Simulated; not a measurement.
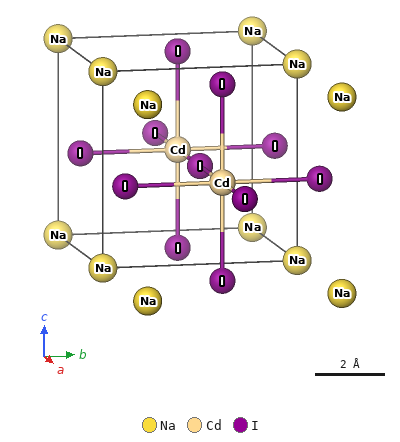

Fig. 1: The structure as given in the input (ball-and-stick view of the cell of the calculation, repeated 2 × 1 × 1, seen slightly off an axis).

## NaCdI3: geometry relaxation (part 1 of 2)

System: NaCdI3 (Pm-3m, 5 atoms in the cell).
Method: DFT, r2SCAN+rVV10, plane waves, PAW, no spin polarisation.

The structure was built on a prototype by a generator; it need not be a known phase. The geometry comes from this level: PBEsol.

**Input file**
```yaml
crystal:
  lattice:
    - [5.8381588547, 0.0, 0.0]
    - [0.0, 5.8381588547, 0.0]
    - [0.0, 0.0, 5.8381588547]
  atoms:
    - { symbol: Na, position: [0.0, 0.0, 0.0] }
    - { symbol: Cd, position: [0.5, 0.5, 0.5] }
    - { symbol: I, position: [0.5, 0.5, 0.0] }
    - { symbol: I, position: [0.5, 0.0, 0.5] }
    - { symbol: I, position: [0.0, 0.5, 0.5] }
kpoints:
  mp_grid: { grid: [4, 4, 4] }
hamiltonian:
  xc: r2scan
  dispersion: rvv10
scf:
  occupations: { method: fermi_dirac, width: 0.03 }
relax:
  f_tol: 0.01
  cell: {}
  max_steps: 120
output:
  write_density: true
  write_potential: true
  elf: true
  volumetric_format: npy
```

Machine: 2 threads of Intel Xeon @ 2.90GHz (Ice Lake), 32 GiB of memory available, shared host.

Command:
```bash
dft run input.yaml --threads 2 --pin off --max-ram 2211MiB --backend cpu --events-out ev --progress --plain --runs-dir out
```

**Output**
```
Engine: dft, x86_64-unknown-linux-gnu
Pseudopotentials: kind: paw
Pseudopotential: Na, paw, valence charge 9, recommended cutoff 500 eV (meta_gga), Na.paw
Pseudopotential: Cd, paw, valence charge 20, recommended cutoff 500 eV (meta_gga), Cd.paw
Pseudopotential: I, paw, valence charge 17, recommended cutoff 500 eV (meta_gga), I.paw
Functional definition: r2SCAN+rVV10
  parameter k0 = 0.174
  parameter k1 = 0.065
  parameter a1 = 4.9479
  exchange = r2scan_x(k0 = k0, k1 = k1, a1 = a1)
  correlation = r2scan_c + rvv10(11.95, 0.0093)
Crystal: 5 atoms, lattice volume = 198.988 Å³
Basis set: ecut = 500 eV, 5041 PW (Γ), exchange–correlation on 192×192×192 points (64 copies of the dense FFT grid, shifted against one another)
Bands: 48, of which v1, the nominal top of the filled ones, is band 40 counted from 1 (39 counted from 0)
Symmetry: 48 space group operations
Space group: Pm-3m (ITA 221), of the structure as read, at distance tolerance 5.8e-5 Å
k-points: 10 of 64
Non-local potential: Na, projectors of the file, l = 0: 3, l = 1: 2, l = 2: 1
Non-local potential: Cd, projectors of the file, l = 0: 3, l = 1: 2, l = 2: 2, l = 3: 1
Non-local potential: I, projectors of the file, l = 0: 2, l = 1: 2, l = 2: 2, l = 3: 2
PAW form: soft (Blöchl's): semilocal exchange-correlation on the pseudo side does not see the compensation charge
rVV10 density: all electrons in the spheres
PAW frozen core: Na, regenerated for the run's functional (the file was generated under x = pbe(κ = 0.804, μ = 0.2195149727645171), c = pbe(β = 0.06672455060314922))
PAW frozen core: Cd, regenerated for the run's functional (the file was generated under x = pbe(κ = 0.804, μ = 0.2195149727645171), c = pbe(β = 0.06672455060314922))
PAW frozen core: I, regenerated for the run's functional (the file was generated under x = pbe(κ = 0.804, μ = 0.2195149727645171), c = pbe(β = 0.06672455060314922))
PAW one-centre angular grid: Na, 302 points (default); XC on 339 of its mesh's 2595 points in the sphere
PAW one-centre angular grid: Cd, 590 points (default); XC on 160 Gauss nodes
PAW one-centre angular grid: I, 590 points (default); XC on 160 Gauss nodes
Initial density: superposition of atomic densities (neutral atoms: chi_scale 0, normalization atom), corrected by the library's trained network
Initial wavefunctions: pseudopotential atomic-orbital guess
Functional: x = r2scan, c = r2scan + rvv10(b = 11.95, C = 0.0093); τ floored in thin density (d = 2e-4 eV/Å³)
SCF iter   1: F=—  HF=-32336.143590 eV  |F-HF|=—  |Δ(HF+E_count)|=         —  Δρ=4.66e-3  dr2=4.12e-2  dr2_τ=1.49e-2  ethr=1.77e-3  ⟨swp⟩=8.2  Hψ=2038  notcnv=0  defer=1
preconditioner: auto → Resta (q_TF=auto, 2.344 Å⁻¹)  ε∞=2.9  [insulator: Δε(μ)=0.258 eV  Ē_g=11.223 eV  σ=0.030 eV  W_gap=0.95  n_scr=32 (ndim 8)  ℏωp=15.3 eV  f_vac=0.251  D(μ)=0.09/eV (n_scr^D=0)  ε∞_Penn≈2.9]
SCF iter   2: F=—  HF=-32336.164751 eV  |F-HF|=—  |Δ(HF+E_count)|=   2.12e-2  Δρ=2.12e-3  dr2=1.10e-2  dr2_τ=8.86e-4  ethr=5.15e-5  ⟨swp⟩=2.8  Hψ=1019  notcnv=0  defer=20
SCF iter   3: F=—  HF=-32336.164812 eV  |F-HF|=—  |Δ(HF+E_count)|=   6.13e-5  Δρ=5.33e-4  dr2=9.72e-4  dr2_τ=2.75e-5  ethr=1.38e-5  ⟨swp⟩=2.8  Hψ=850  notcnv=0  defer=20
SCF iter   4: F=—  HF=-32336.164815 eV  |F-HF|=—  |Δ(HF+E_count)|=   2.92e-6  Δρ=1.13e-4  dr2=2.70e-5  dr2_τ=8.91e-7  ethr=1.21e-6  ⟨swp⟩=2.0  Hψ=749  notcnv=0  defer=20
SCF iter   5: F=—  HF=-32336.164759 eV  |F-HF|=—  |Δ(HF+E_count)|=   5.59e-5  Δρ=4.20e-5  dr2=5.02e-6  dr2_τ=3.31e-7  ethr=3.38e-8  ⟨swp⟩=2.0  Hψ=851  notcnv=0  defer=20
SCF iter   6: F=—  HF=-32336.164760 eV  |F-HF|=—  |Δ(HF+E_count)|=   8.90e-7  Δρ=1.87e-5  dr2=7.37e-7  dr2_τ=3.12e-8  ethr=6.28e-9  ⟨swp⟩=2.1  Hψ=816  notcnv=0  defer=20
SCF iter   7: F=-32336.164760 eV  HF=-32336.164760 eV  |F-HF|=3.67e-10  |Δ(HF+E_count)|=   1.74e-7  Δρ=5.34e-6  dr2=6.31e-8  dr2_τ=2.07e-9  ethr=1.25e-10  ⟨swp⟩=7.7  Hψ=3243  notcnv=0
SCF 1 converged in 7 iterations: F = -32336.164760 eV  dr2 = 6.31e-8
  greatest PAW one-centre occupation: 1.002 electrons in one spin orbital (limit 2), on the Cd atom at site 1 (counted from 0), in its partial waves of l = 1
relax step   1: F+E_penalty+E_count = -32336.16475978 eV  Δ(F+E_penalty+E_count) = +0.000e0 eV  max|allowed force component| = 1.822e-28 eV/Å  Δτ_max = 0.0000 Å  P = +0.430 GPa  Ω = 198.988 Å³  (7 SCF iters, dr2 threshold 1.00e-7 eV, accepted)
Crystal: 5 atoms, lattice volume = 201.266 Å³
Basis set: ecut = 500 eV, 5137 PW (Γ), exchange–correlation on 192×192×192 points (64 copies of the dense FFT grid, shifted against one another)
rVV10 density: all electrons in the spheres
Initial density: handed on by an earlier stage of this run
Initial wavefunctions: those handed on with the density
iter 1 solved again at ethr=5.82e-7 eV; its pass at ethr=3.10e-3 eV (dr2=4.66e-4 eV) is discarded
SCF iter   1: F=—  HF=-32336.162004 eV  |F-HF|=—  |Δ(HF+E_count)|=         —  Δρ=3.66e-4  dr2=7.01e-4  dr2_τ=4.22e-3  ethr=5.82e-7  ⟨swp⟩=3.2  Hψ=2397  notcnv=0
preconditioner: auto → Resta (q_TF=auto, 2.339 Å⁻¹)  ε∞=2.9  [insulator: Δε(μ)=0.245 eV  Ē_g=11.205 eV  σ=0.030 eV  W_gap=0.94  n_scr=32 (ndim 8)  ℏωp=15.3 eV  f_vac=0.252  D(μ)=0.10/eV (n_scr^D=0)  ε∞_Penn≈2.9]
SCF iter   2: F=—  HF=-32336.168482 eV  |F-HF|=—  |Δ(HF+E_count)|=   6.48e-3  Δρ=1.92e-4  dr2=1.08e-4  dr2_τ=5.84e-6  ethr=5.82e-7  ⟨swp⟩=3.0  Hψ=1066  notcnv=0
SCF iter   3: F=—  HF=-32336.168425 eV  |F-HF|=—  |Δ(HF+E_count)|=   5.71e-5  Δρ=9.80e-5  dr2=2.43e-5  dr2_τ=1.04e-6  ethr=1.35e-7  ⟨swp⟩=2.1  Hψ=765  notcnv=0
SCF iter   4: F=—  HF=-32336.168420 eV  |F-HF|=—  |Δ(HF+E_count)|=   4.91e-6  Δρ=3.75e-5  dr2=4.97e-6  dr2_τ=1.72e-7  ethr=3.04e-8  ⟨swp⟩=2.0  Hψ=813  notcnv=0
SCF iter   5: F=-32336.168419 eV  HF=-32336.168419 eV  |F-HF|=1.24e-8  |Δ(HF+E_count)|=   1.52e-6  Δρ=9.91e-6  dr2=3.45e-7  dr2_τ=2.86e-8  ethr=5.77e-10  ⟨swp⟩=8.8  Hψ=3372  notcnv=0
SCF 2 converged in 5 iterations: F = -32336.168419 eV  dr2 = 3.45e-7
relax step   2: F+E_penalty+E_count = -32336.16841864 eV  Δ(F+E_penalty+E_count) = -3.659e-3 eV  max|allowed force component| = 4.447e-29 eV/Å  Δτ_max = 0.0000 Å  P = +0.141 GPa  Ω = 201.266 Å³  energy of the carried Pulay correction = -3.783e-4 eV  (5 SCF iters, dr2 threshold 4.61e-7 eV, accepted)
Crystal: 5 atoms, lattice volume = 202.403 Å³
rVV10 density: all electrons in the spheres
iter 1 solved again at ethr=3.27e-7 eV; its pass at ethr=3.10e-3 eV (dr2=2.62e-4 eV) is discarded
SCF iter   1: F=—  HF=-32336.167175 eV  |F-HF|=—  |Δ(HF+E_count)|=         —  Δρ=1.79e-4  dr2=1.75e-4  dr2_τ=1.03e-3  ethr=3.27e-7  ⟨swp⟩=3.0  Hψ=2240  notcnv=0
preconditioner: auto → Resta (q_TF=auto, 2.337 Å⁻¹)  ε∞=2.8  [insulator: Δε(μ)=0.216 eV  Ē_g=11.197 eV  σ=0.030 eV  W_gap=0.91  n_scr=32 (ndim 8)  ℏωp=15.2 eV  f_vac=0.252  D(μ)=0.16/eV (n_scr^D=0)  ε∞_Penn≈2.8]
SCF iter   2: F=—  HF=-32336.168807 eV  |F-HF|=—  |Δ(HF+E_count)|=   1.63e-3  Δρ=9.40e-5  dr2=2.87e-5  dr2_τ=1.36e-6  ethr=2.19e-7  ⟨swp⟩=2.7  Hψ=974  notcnv=0
SCF iter   3: F=—  HF=-32336.168750 eV  |F-HF|=—  |Δ(HF+E_count)|=   5.70e-5  Δρ=4.92e-5  dr2=7.39e-6  dr2_τ=2.54e-7  ethr=3.58e-8  ⟨swp⟩=2.0  Hψ=658  notcnv=0
SCF iter   4: F=—  HF=-32336.168748 eV  |F-HF|=—  |Δ(HF+E_count)|=   1.54e-6  Δρ=2.32e-5  dr2=1.61e-6  dr2_τ=4.85e-8  ethr=9.24e-9  ⟨swp⟩=2.6  Hψ=805  notcnv=0
SCF iter   5: F=—  HF=-32336.168748 eV  |F-HF|=—  |Δ(HF+E_count)|=   5.10e-7  Δρ=5.10e-6  dr2=8.80e-8  dr2_τ=7.01e-9  ethr=2.02e-9  ⟨swp⟩=2.0  Hψ=852  notcnv=0
SCF iter   6: F=-32336.168748 eV  HF=-32336.168748 eV  |F-HF|=6.69e-10  |Δ(HF+E_count)|=   2.23e-8  Δρ=2.21e-6  dr2=8.18e-9  dr2_τ=2.93e-10  ethr=6.25e-11  ⟨swp⟩=8.8  Hψ=2655  notcnv=0
SCF 3 converged in 6 iterations: F = -32336.168748 eV  dr2 = 8.18e-9
relax step   3: F+E_penalty+E_count = -32336.16874775 eV  Δ(F+E_penalty+E_count) = -3.291e-4 eV  max|allowed force component| = 2.062e-29 eV/Å  Δτ_max = 0.0000 Å  P = +0.005 GPa  Ω = 202.403 Å³  energy of the carried Pulay correction = -5.655e-4 eV  (6 SCF iters, dr2 threshold 5.00e-8 eV, accepted)
rVV10 density: all electrons in the spheres
Initial wavefunctions: pseudopotential atomic-orbital guess (no wavefunctions were taken with the density)
iter 1 solved again at ethr=4.16e-7 eV; its pass at ethr=3.10e-3 eV (dr2=3.33e-4 eV) is discarded
SCF iter   1: F=—  HF=-32336.169319 eV  |F-HF|=—  |Δ(HF+E_count)|=         —  Δρ=4.34e-5  dr2=1.62e-7  dr2_τ=8.72e-7  ethr=4.16e-7  ⟨swp⟩=3.5  Hψ=3312  notcnv=0
eigensolver tolerance schedule: the retry pair's looser diagonalisation over-reported the residual by 2047.68 of it (diagonalisation noise at 0.38 of the residual, at the tolerance the schedule requests for it); recorded, not acted on — ethr = c·dr2/N_el stays at c = 1.0e-1
preconditioner: auto → Resta (q_TF=auto, 2.337 Å⁻¹)  ε∞=2.8  [insulator: Δε(μ)=0.193 eV  Ē_g=11.207 eV  σ=0.030 eV  W_gap=0.87  n_scr=32 (ndim 8)  ℏωp=15.2 eV  f_vac=0.252  D(μ)=0.23/eV (n_scr^D=0)  ε∞_Penn≈2.8]
SCF iter   2: F=—  HF=-32336.169336 eV  |F-HF|=—  |Δ(HF+E_count)|=   1.65e-5  Δρ=2.18e-5  dr2=4.03e-8  dr2_τ=4.37e-7  ethr=2.03e-10  ⟨swp⟩=3.0  Hψ=1033  notcnv=0
SCF iter   3: F=—  HF=-32336.169339 eV  |F-HF|=—  |Δ(HF+E_count)|=   3.30e-6  Δρ=1.50e-6  dr2=1.38e-9  dr2_τ=1.60e-9  ethr=5.03e-11  ⟨swp⟩=2.0  Hψ=871  notcnv=0
SCF iter   4: F=—  HF=-32336.169339 eV  |F-HF|=—  |Δ(HF+E_count)|=   1.20e-8  Δρ=2.67e-7  dr2=3.28e-10  dr2_τ=1.85e-11  ethr=1.73e-12  ⟨swp⟩=2.0  Hψ=870  notcnv=0
SCF iter   5: F=-32336.169339 eV  HF=-32336.169339 eV  |F-HF|=1.46e-11  |Δ(HF+E_count)|=  8.00e-11  Δρ=9.62e-8  dr2=2.98e-11  dr2_τ=9.22e-13  ethr=1.00e-12  ⟨swp⟩=7.4  Hψ=2593  notcnv=0
SCF 4 converged in 5 iterations: F = -32336.169339 eV  dr2 = 2.98e-11
relax step   4: F+E_penalty+E_count = -32336.16933890 eV  Δ(F+E_penalty+E_count) = -5.911e-4 eV  max|allowed force component| = 4.293e-29 eV/Å  Δτ_max = 0.0000 Å  P = +0.008 GPa  Ω = 202.403 Å³  stress off target by 7.56e-3 GPa  SCF on the basis re-selected at this cell (its energy is not comparable with the rows above)  (5 SCF iters)
```

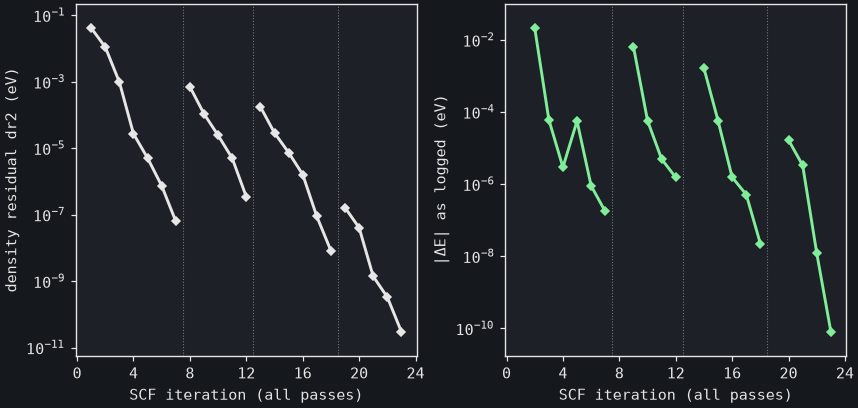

Fig. 2: Convergence of the self-consistent field: density residual dr2 and size of the energy change against the SCF iteration. The dotted lines part the SCF passes of the relaxation: geometry steps, rejected trials and re-solves on a re-selected basis. The passes take 7, 5, 6 and 5 iterations.

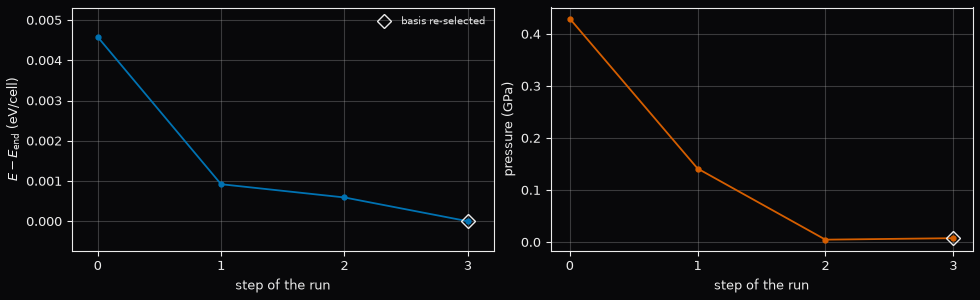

Fig. 3: Progress of the relaxation, step by step (the first geometry is step 0 here and step 1 in the log).

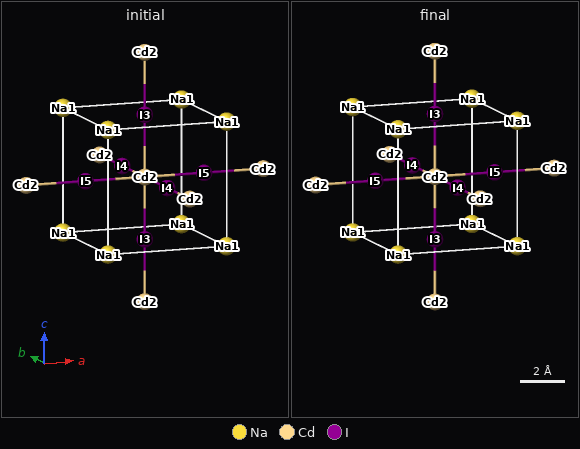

Fig. 4: Before (left) and after (right) the relaxation, at one scale (ball-and-stick view of the cell of the calculation, with bonded neighbours outside it, seen slightly off an axis). The atoms keep their places relative to the cell (all moves are under 0.005 Å). The drawn cell changes as follows: a = b = c 5.838 → 5.871 Å (+0.6 %); the volume changes by +1.7 %. Among the contacts that change: Cd2–I3 2.919 → 2.936 Å. The space group stays Pm-3m (No. 221). Over 2 geometry steps the energy falls by 4.0 meV per cell of the calculation. All forces vanish by symmetry, so only the cell relaxes. The pressure goes from 0.43 to 0.01 GPa. A last SCF at the same geometry on a re-selected plane-wave basis shifts the energy by −0.6 meV per cell of the calculation. (Atoms are counted from 1 in the order of the input.)

```
basis re-selected at this cell: Δ(F+E_penalty+E_count) = -5.911e-4 eV, ΔP = +0.003 GPa vs the last step (what re-selecting the basis moved, of the pressure what is left beyond the Pulay correction that the steps carried, after the strain that the cell walked since its last selection, with what the two solves' SCF thresholds leave and, on support functions, any second-order correction that the steps lacked; it is no measure of the basis error at this ecutwfc). This SCF's stress stands 7.56e-3 GPa from its target on what of the cell is left free (relax.cell.stress_tol is 5.00e-2 GPa) and its largest allowed force component is 4.29e-29 eV/Å (relax.f_tol is 1.00e-2 eV/Å): within both
SCF converged after 5 iterations
Free energy (F): -32336.169339 eV
Harris-Foulkes:  -32336.169339 eV  (|F-HF|=1.46e-11)
Internal energy: -32336.168384 eV  (E = F + TS)
E sigma→0 (E₀):  -32336.168861 eV
Entropy (-TS):   -0.000955 eV (-0.191 meV/atom)
Fermi energy:    3.906613 eV
--- Per-component energies (eV) ---
  E_band       = -2075.315020
  E_kinetic    = 1191.237292
  E_local      = -12980.421452  (includes V_loc(G=0)·N_el)
  E_nonlocal   = -120.102126
  E_hartree    = 6201.874484
  E_xc         = -557.947917
  E_vxc        = -716.588084  (∫ρ·V_xc dr)
  E_paw        = -18892.006065  (= ΣΔE_a)
  E_vpaw       = -1900.324669  (= ΣTr[D̂ρ^β])
  E_aug_tail   = -0.000143  (compensation charges beyond the density's cutoff)
  E_vtau       = 47.135146  (kinetic-family band-sum trace: ∫τ·v_τ [+ j·A + Jᵃ·Aᵃ] dr)
  E_ewald      = -7178.430578
  E_core_change = -0.371879  (= ΣΔE_core)
  E_smearing   = -0.000955  (= −TS)
  E_closure    = 0.000000  (closes the sum)
  Σ components = -32336.169339   (vs F -32336.169339, Δ=0.00e0)
--- Forces (eV/Å), atoms counted from 1 ---
  atom   1  Na     0.00000000     0.00000000     0.00000000
  atom   2  Cd    -0.00000000     0.00000000    -0.00000000
  atom   3  I     -0.00000000     0.00000000     0.00000000
  atom   4  I      0.00000000    -0.00000000     0.00000000
  atom   5  I      0.00000000     0.00000000     0.00000000
  max |Σ_I F_I| component: 7.98e-29 eV/Å
--- Stress (GPa, compression-positive) ---
        0.007557      -0.000000       0.000000
       -0.000000       0.007557      -0.000000
        0.000000      -0.000000       0.007557
  P = ⅓ Tr σ = 0.0076 GPa (0.076 kbar)
--- Band table (eV; the first three rows and the last of 10) ---
```

The r2SCAN+rVV10 relaxation behind this (5 atoms in its input) needed 36 s (wall time) on 2 threads of Intel Xeon Platinum 8375C (Ice Lake). The machine was shared with other jobs. The program was a development build.
